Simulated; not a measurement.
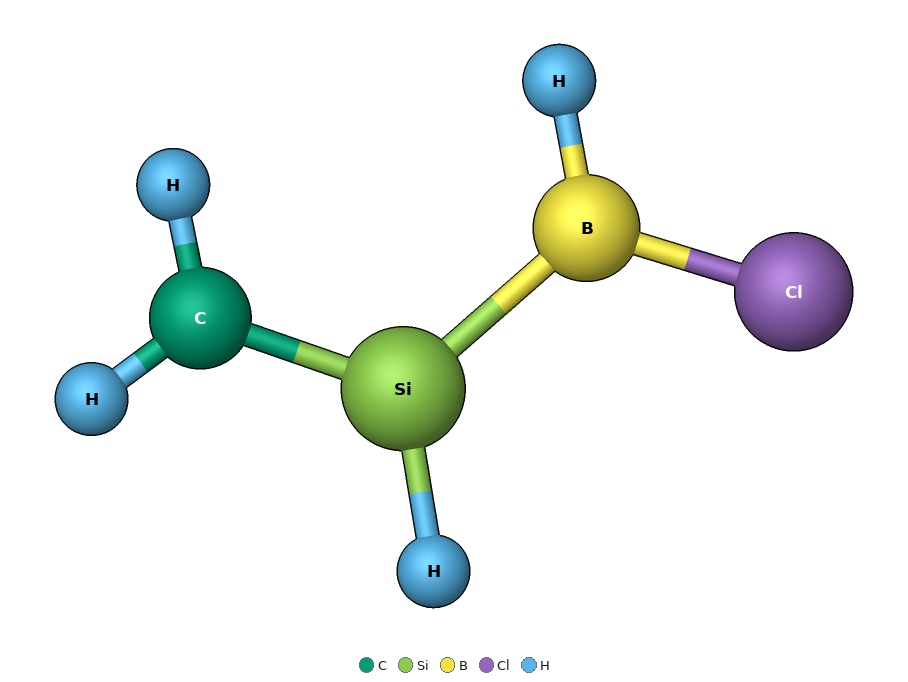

Source: calculation with the program.

Rendered structure (ball-and-stick style).

Describe the molecule.

The molecule is CH₄BClSi. All atoms lie on one plane. Coordination: 1 C trigonal planar; 1 Si trigonal planar; 1 B trigonal planar.

A run of the calculation behind this (8 atoms in its input) needed 32 s on 2 threads of Arm Neoverse V2. The host was shared, and the program was a development build.
